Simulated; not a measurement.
# NiI3: one candidate structure, part 2 of 3

Aim: relax NiI3 from this start, ReO3 type (Pm-3m, No. 221), and see where it ends.

DFT PBE, scalar-relativistic, plane waves, PAW. Earlier steps stand in the parts before.

## (3) The relaxation

input.yaml reads:

```yaml
crystal:
  lattice:
    - [5.5758088881, 0.0, 0.0]
    - [0.0, 5.5758088881, 0.0]
    - [0.0, 0.0, 5.5758088881]
  atoms:
    - { symbol: Ni, position: [0.0, 0.0, 0.0] }
    - { symbol: I, position: [0.5, 0.0, 0.0] }
    - { symbol: I, position: [0.0, 0.5, 0.0] }
    - { symbol: I, position: [0.0, 0.0, 0.5] }
basis:
  ecutwfc: 420
kpoints:
  mp_grid: { grid: [8, 8, 8] }
hamiltonian:
  xc: pbe
scf:
  occupations: { method: gaussian, width: 0.1 }
output:
  forces: true
  stress: true
  eigenvalues: true
relax:
  adjacent_minimum: "off"
  f_tol: 0.01
  max_steps: 80
  cell: { stress_tol: 0.05 }
```

Command:

```bash
$ dft run input.yaml --threads 1 --pin off --max-ram 2560MiB --backend cpu --events-out ev --progress --plain --runs-dir out
```

Standard output:

```text
Warning: RAYON_NUM_THREADS=1 ignored (pool sized by the plan → 1); use --threads N
Engine: dft, aarch64-unknown-linux-gnu
Pseudopotentials: kind: paw
Pseudopotential: Ni, paw, valence charge 18, recommended cutoff 420 eV (normal), Ni.paw
Pseudopotential: I, paw, valence charge 17, recommended cutoff 420 eV (normal), I.paw
Functional definition: PBE
  parameter kappa = 0.804
  parameter beta = 0.06672455060314922
  exchange = pbe_x(kappa = kappa, mu = beta*pi^2/3)
  correlation = pbe_c(beta = beta)
Crystal: 4 atoms, lattice volume = 173.350 Å³
Basis set: ecut = 420 eV, 3407 PW (Γ), exchange–correlation on 80×80×80 points (8 copies of the dense FFT grid, shifted against one another)
Bands: 42, of which v1, the nominal top of the filled ones, is band 35 counted from 1 (34 counted from 0)
Symmetry: 48 space group operations
Space group: Pm-3m (ITA 221), of the structure as read, at distance tolerance 5.6e-5 Å
k-points: 35 of 512
Non-local potential: Ni, projectors of the file, l = 0: 3, l = 1: 2, l = 2: 3, l = 3: 1
Non-local potential: I, projectors of the file, l = 0: 2, l = 1: 2, l = 2: 2, l = 3: 2
PAW form: soft (Blöchl's): semilocal exchange-correlation on the pseudo side does not see the compensation charge
PAW one-centre angular grid: Ni, 590 points (default); XC on 64 Gauss nodes
PAW one-centre angular grid: I, 590 points (default); XC on 64 Gauss nodes
Initial density: superposition of atomic densities (neutral atoms: chi_scale 0, normalization atom), corrected by the library's trained network
Initial wavefunctions: pseudopotential atomic-orbital guess
Functional: x = pbe(κ = 0.804, μ = 0.2195149727645171), c = pbe(β = 0.06672455060314922)
SCF iter   1: F=—  HF=-28377.742956 eV  |F-HF|=—  |Δ(HF+E_count)|=         —  Δρ=9.38e-3  dr2=1.31e-1  ethr=1.77e-3  ⟨swp⟩=8.0  Hψ=6457  notcnv=0  defer=23
preconditioner: auto → LDOS  [metal: Δε(μ)=0.047 eV  Ē_g=8.850 eV  σ=0.100 eV  W_gap=0.26  n_scr=32 (ndim 8)  ℏωp=15.7 eV  f_vac=0.275  D(μ)=6.53/eV (n_scr^D=56)  β→1.0]
SCF iter   2: F=—  HF=-28377.730887 eV  |F-HF|=—  |Δ(HF+E_count)|=   1.21e-2  Δρ=4.11e-3  dr2=1.70e-2  ethr=1.90e-4  ⟨swp⟩=2.5  Hψ=2360  notcnv=0  defer=55
SCF iter   3: F=—  HF=-28377.735563 eV  |F-HF|=—  |Δ(HF+E_count)|=   4.68e-3  Δρ=4.26e-3  dr2=1.97e-2  ethr=2.47e-5  ⟨swp⟩=2.0  Hψ=2809  notcnv=0  defer=55
SCF iter   4: F=—  HF=-28377.733984 eV  |F-HF|=—  |Δ(HF+E_count)|=   1.58e-3  Δρ=6.45e-4  dr2=5.88e-4  ethr=2.47e-5  ⟨swp⟩=2.0  Hψ=1792  notcnv=0  defer=55
SCF iter   5: F=—  HF=-28377.734147 eV  |F-HF|=—  |Δ(HF+E_count)|=   1.63e-4  Δρ=1.94e-4  dr2=5.24e-5  ethr=8.53e-7  ⟨swp⟩=1.7  Hψ=1529  notcnv=0  defer=55
SCF iter   6: F=—  HF=-28377.734170 eV  |F-HF|=—  |Δ(HF+E_count)|=   2.29e-5  Δρ=3.18e-5  dr2=1.51e-6  ethr=7.59e-8  ⟨swp⟩=2.0  Hψ=1612  notcnv=0  defer=52
SCF iter   7: F=-28377.734170 eV  HF=-28377.734170 eV  |F-HF|=2.97e-8  |Δ(HF+E_count)|=   2.45e-8  Δρ=6.57e-6  dr2=5.81e-8  ethr=1.45e-10  ⟨swp⟩=12.2  Hψ=7618  notcnv=0
SCF 1 converged in 7 iterations: F = -28377.734170 eV  dr2 = 5.81e-8
relax step   1: F+E_penalty+E_count = -28377.73417011 eV  Δ(F+E_penalty+E_count) = +0.000e0 eV  max|allowed force component| = 1.200e-29 eV/Å  Δτ_max = 0.0000 Å  P = -2.812 GPa  Ω = 173.350 Å³  (7 SCF iters, dr2 threshold 1.00e-7 eV, accepted)
Crystal: 4 atoms, lattice volume = 155.715 Å³
Basis set: ecut = 420 eV, 2969 PW (Γ), exchange–correlation on 80×80×80 points (8 copies of the dense FFT grid, shifted against one another)
Initial density: handed on by an earlier stage of this run
Initial wavefunctions: those handed on with the density
SCF iter   1: F=—  HF=-28378.208215 eV  |F-HF|=—  |Δ(HF+E_count)|=         —  Δρ=4.47e-2  dr2=3.41e0  ethr=3.10e-3  ⟨swp⟩=7.3  Hψ=5317  notcnv=0  defer=24
preconditioner: auto → LDOS  [metal: Δε(μ)=0.013 eV  Ē_g=9.309 eV  σ=0.100 eV  W_gap=0.07  n_scr=32 (ndim 8)  ℏωp=16.6 eV  f_vac=0.247  D(μ)=5.21/eV (n_scr^D=32)  β→1.0]
SCF iter   2: F=—  HF=-28377.894972 eV  |F-HF|=—  |Δ(HF+E_count)|=   3.13e-1  Δρ=1.58e-2  dr2=1.87e-1  ethr=3.10e-3  ⟨swp⟩=2.4  Hψ=2083  notcnv=0  defer=60
SCF iter   3: F=—  HF=-28377.948017 eV  |F-HF|=—  |Δ(HF+E_count)|=   5.30e-2  Δρ=9.75e-3  dr2=1.07e-1  ethr=2.71e-4  ⟨swp⟩=2.3  Hψ=2848  notcnv=0  defer=60
SCF iter   4: F=—  HF=-28377.942529 eV  |F-HF|=—  |Δ(HF+E_count)|=   5.49e-3  Δρ=1.55e-3  dr2=2.55e-3  ethr=1.55e-4  ⟨swp⟩=2.0  Hψ=1941  notcnv=0  defer=59
SCF iter   5: F=—  HF=-28377.942536 eV  |F-HF|=—  |Δ(HF+E_count)|=   6.78e-6  Δρ=2.07e-4  dr2=2.82e-5  ethr=3.70e-6  ⟨swp⟩=1.9  Hψ=1727  notcnv=0  defer=59
SCF iter   6: F=—  HF=-28377.942578 eV  |F-HF|=—  |Δ(HF+E_count)|=   4.20e-5  Δρ=4.66e-5  dr2=8.89e-7  ethr=4.09e-8  ⟨swp⟩=2.1  Hψ=2605  notcnv=0  defer=59
SCF iter   7: F=-28377.942580 eV  HF=-28377.942581 eV  |F-HF|=1.84e-7  |Δ(HF+E_count)|=   2.77e-6  Δρ=2.04e-5  dr2=3.06e-7  ethr=5.80e-10  ⟨swp⟩=13.5  Hψ=7717  notcnv=0
SCF 2 converged in 7 iterations: F = -28377.942580 eV  dr2 = 3.06e-7
relax step   2: F+E_penalty+E_count = -28377.94258042 eV  Δ(F+E_penalty+E_count) = -2.084e-1 eV  max|allowed force component| = 1.213e-28 eV/Å  Δτ_max = 0.0000 Å  P = -0.678 GPa  Ω = 155.715 Å³  energy of the carried Pulay correction = +1.937e-3 eV  (7 SCF iters, dr2 threshold 4.00e-7 eV, accepted)
Crystal: 4 atoms, lattice volume = 150.843 Å³
Basis set: ecut = 420 eV, 2945 PW (Γ), exchange–correlation on 80×80×80 points (8 copies of the dense FFT grid, shifted against one another)
iter 1 solved again at ethr=5.24e-4 eV; its pass at ethr=3.10e-3 eV (dr2=3.62e-1 eV) is discarded
SCF iter   1: F=—  HF=-28377.975854 eV  |F-HF|=—  |Δ(HF+E_count)|=         —  Δρ=1.48e-2  dr2=3.62e-1  ethr=5.24e-4  ⟨swp⟩=2.0  Hψ=7267  notcnv=0
preconditioner: auto → LDOS  [metal: Δε(μ)=0.047 eV  Ē_g=9.279 eV  σ=0.100 eV  W_gap=0.25  n_scr=32 (ndim 8)  ℏωp=16.8 eV  f_vac=0.243  D(μ)=4.55/eV (n_scr^D=26)  β→1.0]
SCF iter   2: F=—  HF=-28377.943106 eV  |F-HF|=—  |Δ(HF+E_count)|=   3.27e-2  Δρ=2.56e-3  dr2=2.10e-3  ethr=5.24e-4  ⟨swp⟩=2.0  Hψ=1720  notcnv=0
SCF iter   3: F=—  HF=-28377.951604 eV  |F-HF|=—  |Δ(HF+E_count)|=   8.50e-3  Δρ=3.68e-3  dr2=1.37e-2  ethr=3.04e-6  ⟨swp⟩=2.0  Hψ=2996  notcnv=0  defer=15
SCF iter   4: F=—  HF=-28377.950357 eV  |F-HF|=—  |Δ(HF+E_count)|=   1.25e-3  Δρ=1.11e-3  dr2=1.29e-3  ethr=3.04e-6  ⟨swp⟩=2.0  Hψ=2709  notcnv=0  defer=15
SCF iter   5: F=—  HF=-28377.950260 eV  |F-HF|=—  |Δ(HF+E_count)|=   9.64e-5  Δρ=3.21e-4  dr2=1.24e-4  ethr=1.86e-6  ⟨swp⟩=1.1  Hψ=1588  notcnv=0  defer=15
SCF iter   6: F=—  HF=-28377.950274 eV  |F-HF|=—  |Δ(HF+E_count)|=   1.37e-5  Δρ=3.98e-5  dr2=1.99e-6  ethr=1.80e-7  ⟨swp⟩=1.1  Hψ=1430  notcnv=0  defer=15
SCF iter   7: F=-28377.950274 eV  HF=-28377.950274 eV  |F-HF|=3.72e-8  |Δ(HF+E_count)|=   6.06e-8  Δρ=6.11e-6  dr2=4.39e-8  ethr=5.80e-10  ⟨swp⟩=9.8  Hψ=6714  notcnv=0
SCF 3 converged in 7 iterations: F = -28377.950274 eV  dr2 = 4.39e-8
relax step   3: F+E_penalty+E_count = -28377.95027415 eV  Δ(F+E_penalty+E_count) = -7.694e-3 eV  max|allowed force component| = 5.690e-30 eV/Å  Δτ_max = 0.0000 Å  P = +0.240 GPa  Ω = 150.843 Å³  energy of the carried Pulay correction = +2.510e-3 eV  (7 SCF iters, dr2 threshold 4.00e-7 eV, accepted)
Crystal: 4 atoms, lattice volume = 152.088 Å³
iter 1 solved again at ethr=4.09e-5 eV; its pass at ethr=3.10e-3 eV (dr2=2.82e-2 eV) is discarded
SCF iter   1: F=—  HF=-28377.952822 eV  |F-HF|=—  |Δ(HF+E_count)|=         —  Δρ=4.16e-3  dr2=2.86e-2  ethr=4.09e-5  ⟨swp⟩=1.1  Hψ=5580  notcnv=0
preconditioner: auto → LDOS  [metal: Δε(μ)=0.019 eV  Ē_g=9.236 eV  σ=0.100 eV  W_gap=0.11  n_scr=32 (ndim 8)  ℏωp=16.8 eV  f_vac=0.246  D(μ)=4.76/eV (n_scr^D=32)  β→1.0]
SCF iter   2: F=—  HF=-28377.950413 eV  |F-HF|=—  |Δ(HF+E_count)|=   2.41e-3  Δρ=7.47e-4  dr2=1.89e-4  ethr=4.09e-5  ⟨swp⟩=1.1  Hψ=1474  notcnv=0
SCF iter   3: F=—  HF=-28377.951084 eV  |F-HF|=—  |Δ(HF+E_count)|=   6.71e-4  Δρ=1.06e-3  dr2=1.18e-3  ethr=2.74e-7  ⟨swp⟩=2.0  Hψ=2683  notcnv=0
SCF iter   4: F=—  HF=-28377.950981 eV  |F-HF|=—  |Δ(HF+E_count)|=   1.03e-4  Δρ=2.20e-4  dr2=5.08e-5  ethr=2.74e-7  ⟨swp⟩=2.0  Hψ=2667  notcnv=0
SCF iter   5: F=—  HF=-28377.951004 eV  |F-HF|=—  |Δ(HF+E_count)|=   2.32e-5  Δρ=4.91e-5  dr2=2.97e-6  ethr=7.36e-8  ⟨swp⟩=1.8  Hψ=1516  notcnv=0
SCF iter   6: F=-28377.951004 eV  HF=-28377.951004 eV  |F-HF|=1.02e-7  |Δ(HF+E_count)|=   1.76e-7  Δρ=8.24e-6  dr2=9.89e-8  ethr=2.09e-10  ⟨swp⟩=6.6  Hψ=6866  notcnv=0
SCF 4 converged in 6 iterations: F = -28377.951004 eV  dr2 = 9.89e-8
relax step   4: F+E_penalty+E_count = -28377.95100418 eV  Δ(F+E_penalty+E_count) = -7.300e-4 eV  max|allowed force component| = 1.479e-29 eV/Å  Δτ_max = 0.0000 Å  P = -0.012 GPa  Ω = 152.088 Å³  energy of the carried Pulay correction = +2.362e-3 eV  (6 SCF iters, dr2 threshold 1.44e-7 eV, accepted)
Basis set: ecut = 420 eV, 2945 PW (Γ), exchange–correlation on 72×72×72 points (8 copies of the dense FFT grid, shifted against one another)
Initial wavefunctions: pseudopotential atomic-orbital guess (no wavefunctions were taken with the density)
iter 1 solved again at ethr=5.41e-7 eV; its pass at ethr=3.10e-3 eV (dr2=3.73e-4 eV) is discarded
SCF iter   1: F=—  HF=-28377.948232 eV  |F-HF|=—  |Δ(HF+E_count)|=         —  Δρ=1.15e-4  dr2=4.65e-6  ethr=5.41e-7  ⟨swp⟩=3.1  Hψ=10200  notcnv=0
preconditioner: auto → LDOS  [metal: Δε(μ)=0.006 eV  Ē_g=9.224 eV  σ=0.100 eV  W_gap=0.03  n_scr=32 (ndim 8)  ℏωp=16.8 eV  f_vac=0.240  D(μ)=4.67/eV (n_scr^D=32)  β→1.0]
SCF iter   2: F=—  HF=-28377.948248 eV  |F-HF|=—  |Δ(HF+E_count)|=   1.56e-5  Δρ=1.16e-3  dr2=1.71e-3  ethr=6.73e-9  ⟨swp⟩=3.0  Hψ=3035  notcnv=0
SCF iter   3: F=—  HF=-28377.948145 eV  |F-HF|=—  |Δ(HF+E_count)|=   1.03e-4  Δρ=4.61e-4  dr2=3.31e-4  ethr=6.73e-9  ⟨swp⟩=3.0  Hψ=2932  notcnv=0
SCF iter   4: F=—  HF=-28377.948145 eV  |F-HF|=—  |Δ(HF+E_count)|=   4.12e-7  Δρ=3.90e-4  dr2=1.55e-4  ethr=6.73e-9  ⟨swp⟩=2.8  Hψ=2731  notcnv=0
SCF iter   5: F=—  HF=-28377.948130 eV  |F-HF|=—  |Δ(HF+E_count)|=   1.47e-5  Δρ=1.97e-5  dr2=2.49e-7  ethr=6.73e-9  ⟨swp⟩=2.3  Hψ=2702  notcnv=0
SCF iter   6: F=—  HF=-28377.948131 eV  |F-HF|=—  |Δ(HF+E_count)|=   6.36e-7  Δρ=8.56e-7  dr2=3.91e-10  ethr=3.61e-10  ⟨swp⟩=2.0  Hψ=1969  notcnv=0
SCF iter   7: F=—  HF=-28377.948131 eV  |F-HF|=—  |Δ(HF+E_count)|=  9.28e-10  Δρ=3.68e-7  dr2=1.61e-10  ethr=1.00e-12  ⟨swp⟩=2.1  Hψ=2688  notcnv=0
SCF iter   8: F=-28377.948131 eV  HF=-28377.948131 eV  |F-HF|=0.00e0  |Δ(HF+E_count)|=    0.00e0  Δρ=7.93e-8  dr2=8.73e-12  ethr=1.00e-12  ⟨swp⟩=5.9  Hψ=6608  notcnv=0
SCF 5 converged in 8 iterations: F = -28377.948131 eV  dr2 = 8.73e-12
relax step   5: F+E_penalty+E_count = -28377.94813104 eV  Δ(F+E_penalty+E_count) = +2.873e-3 eV  max|allowed force component| = 7.971e-30 eV/Å  Δτ_max = 0.0000 Å  P = -0.009 GPa  Ω = 152.088 Å³  stress off target by 9.14e-3 GPa  SCF on the basis re-selected at this cell (its energy is not comparable with the rows above)  (8 SCF iters)
basis re-selected at this cell: Δ(F+E_penalty+E_count) = +2.873e-3 eV, ΔP = +0.003 GPa vs the last step (what re-selecting the basis moved, of the pressure what is left beyond the Pulay correction that the steps carried, after the strain that the cell walked since its last selection, with what the two solves' SCF thresholds leave and, on support functions, any second-order correction that the steps lacked; it is no measure of the basis error at this ecutwfc). The dense FFT grid was sized anew with the basis: this SCF ran on 36×36×36 points, the steps before it on 40×40×40, so part of this shift can come from that change (see relax.cell in the input reference). This SCF's stress stands 9.14e-3 GPa from its target on what of the cell is left free (relax.cell.stress_tol is 5.00e-2 GPa) and its largest allowed force component is 7.97e-30 eV/Å (relax.f_tol is 1.00e-2 eV/Å): within both
SCF converged after 8 iterations
Free energy (F): -28377.948131 eV
Harris-Foulkes:  -28377.948131 eV  (|F-HF|=0.00e0)
Internal energy: -28377.924771 eV  (E = F + TS)
E sigma→0 (E₀):  -28377.936451 eV
Entropy (-TS):   -0.023360 eV (-5.840 meV/atom)
Fermi energy:    4.850630 eV
--- Per-component energies (eV) ---
  E_band       = -1703.514289
  E_kinetic    = 848.027584
  E_local      = -13131.814658  (includes V_loc(G=0)·N_el)
  E_nonlocal   = 371.161911
  E_hartree    = 6242.492998
  E_xc         = -465.746391
  E_vxc        = -490.692706  (∫ρ·V_xc dr)
  E_paw        = -16084.043952  (= ΣΔE_a)
  E_vpaw       = -1785.182752  (= ΣTr[D̂ρ^β])
  E_aug_tail   = 0.000350  (compensation charges beyond the density's cutoff)
  E_ewald      = -6158.002612
  E_smearing   = -0.023360  (= −TS)
  E_closure    = -0.000000  (closes the sum)
  Σ components = -28377.948131   (vs F -28377.948131, Δ=0.00e0)
--- Forces (eV/Å), atoms counted from 1 ---
  atom   1  Ni    -0.00000000     0.00000000    -0.00000000
  atom   2  I      0.00000000     0.00000000     0.00000000
  atom   3  I     -0.00000000     0.00000000    -0.00000000
  atom   4  I     -0.00000000    -0.00000000     0.00000000
  max |Σ_I F_I| component: 1.02e-29 eV/Å
--- Stress (GPa, compression-positive) ---
       -0.009140      -0.000000      -0.000000
       -0.000000      -0.009140       0.000000
        0.000000       0.000000      -0.009140
  P = ⅓ Tr σ = -0.0091 GPa (-0.091 kbar)
--- Band table (eV; the first three rows and the last of 35) ---
  k-point 0: bands = ["-97.7121", "-58.1376", "-58.1376", "-58.1376", "-39.8112", "-39.8087", "-39.8087", "-39.7518", "-39.7518", "-39.7518", "-39.7468", "-39.7468", "-39.7468", "-39.5850", "-39.5850", "-39.5849", "-39.5849", "-39.5849", "-39.5826", "-8.1637", "-6.7636", "-6.7636", "0.9626", "0.9626", "0.9626", "3.6063", "3.6063", "3.6063", "3.8134", "3.8134", "3.9259", "3.9259", "3.9259", "4.5085", "4.5085", "4.5085", "6.2754", "9.7795", "11.4135", "11.4135", "11.6041", "11.6041"]
  k-point 1: bands = ["-97.7121", "-58.1377", "-58.1376", "-58.1376", "-39.8110", "-39.8087", "-39.8087", "-39.7519", "-39.7517", "-39.7517", "-39.7470", "-39.7470", "-39.7468", "-39.5850", "-39.5849", "-39.5849", "-39.5849", "-39.5849", "-39.5827", "-8.1234", "-6.8122", "-6.7617", "0.9373", "1.0040", "1.0040", "3.4102", "3.4102", "3.6068", "3.6687", "3.8125", "3.8779", "4.0441", "4.0441", "4.4417", "4.5085", "4.5085", "6.6385", "10.0080", "11.4794", "11.6519", "11.6531", "11.7893"]
  k-point 2: bands = ["-97.7121", "-58.1377", "-58.1376", "-58.1376", "-39.8108", "-39.8088", "-39.8087", "-39.7518", "-39.7511", "-39.7511", "-39.7475", "-39.7475", "-39.7468", "-39.5850", "-39.5849", "-39.5849", "-39.5849", "-39.5847", "-39.5829", "-8.0111", "-6.9447", "-6.7570", "0.8904", "1.1172", "1.1172", "3.0783", "3.0783", "3.3162", "3.6080", "3.7602", "3.8172", "4.1800", "4.1800", "4.3942", "4.5068", "4.5068", "7.5169", "10.5381", "11.6541", "11.7838", "12.2845", "12.2845"]
  k-point 34: bands = ["-97.7121", "-58.1377", "-58.1377", "-58.1377", "-39.8090", "-39.8090", "-39.8090", "-39.7496", "-39.7496", "-39.7496", "-39.7489", "-39.7489", "-39.7489", "-39.5856", "-39.5845", "-39.5845", "-39.5842", "-39.5842", "-39.5842", "-7.1597", "-7.1597", "-7.1597", "-1.2920", "1.4999", "1.4999", "1.4999", "1.8098", "1.8098", "4.2677", "4.2677", "4.2677", "5.1711", "5.1711", "5.1711", "6.6076", "6.6076", "9.4979", "10.1588", "10.1588", "10.1588", "13.7651", "14.0163"]
--- Relaxed structure (4 steps of the walk, 4 accepted, 1 SCFs on fresh bases) ---
  F+E_penalty+E_count = -28377.94813104 eV   max|allowed force component| = 7.971e-30 eV/Å   (the final SCF, on the basis selected at the relaxed cell)
  cell:  # Å, volume = 152.0881 Å³
    - [5.33783424311582, -1.4765462906968805e-33, -1.5407439555097887e-33]
    - [-2.5037089277034063e-33, 5.33783424311582, -1.4444474582904269e-34]
    - [-2.5679065925163142e-33, -1.6049416203226965e-35, 5.33783424311582]
  atoms:
    - { symbol: Ni, position: [-1.1466361871058651e-45, -7.853672514423742e-48, -5.235781676282488e-48] }
    - { symbol: I, position: [0.5, -6.885255714374303e-46, 5.758204291422626e-47] }
    - { symbol: I, position: [-3.6653226128320334e-46, 0.5, 6.806462610720785e-47] }
    - { symbol: I, position: [-3.822267356608647e-46, 6.5185490551937665e-46, 0.5] }
```

It took 68 s on 1 thread of Arm Neoverse V2, shared host; peak memory 0.52 GiB.

Step by step:

| step | energy from step 1 (eV/cell) | largest force component (eV/Å) | pressure (GPa) | volume (Å³) |
| --- | --- | --- | --- | --- |
| 1 | 0.0000 | 0.0000 | -2.81 | 173.35 |
| 2 | -0.2084 | 0.0000 | -0.68 | 155.71 |
| 3 | -0.2161 | 0.0000 | 0.24 | 150.84 |
| 4 | -0.2168 | 0.0000 | -0.01 | 152.09 |
| 5 | -0.2140 | 0.0000 | -0.01 | 152.09 |

Step 1 is the start. Step 5 repeats the geometry before it on a plane-wave basis chosen anew for that cell, so its energy need not be comparable with the rows above.

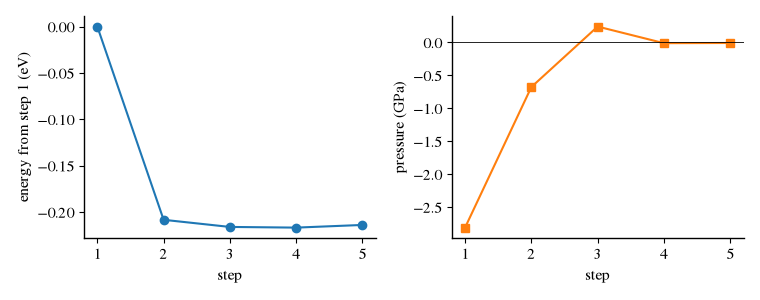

Energy and pressure along the relaxation.

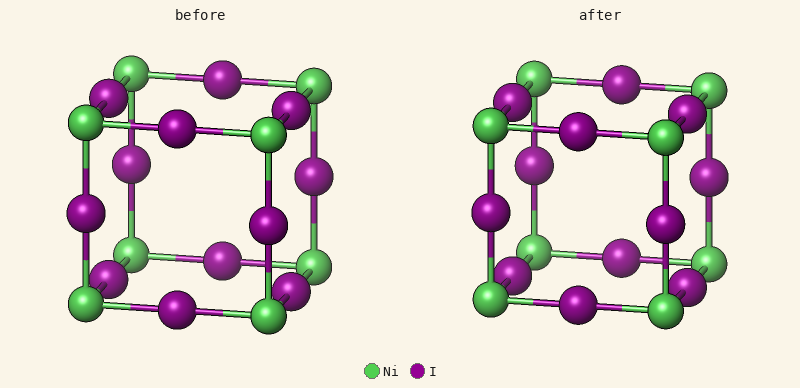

The structure before (left) and after (right) the relaxation, drawn at the same scale.

|  | before | after | change |
| --- | --- | --- | --- |
| a (Å) | 5.576 | 5.338 | -4.3 % |
| b (Å) | 5.576 | 5.338 | -4.3 % |
| c (Å) | 5.576 | 5.338 | -4.3 % |
| volume (Å³/atom) | 43.34 | 38.02 | -12.3 % |
| shortest distance (Å) | 2.788 | 2.669 | -4.3 % |
| space group (0.01 Å) | Pm-3m | Pm-3m | same |

Forces and stress were held to the start's 48 operations: a distortion of lower symmetry was not tested.

(Continued in part 3 of 3.)
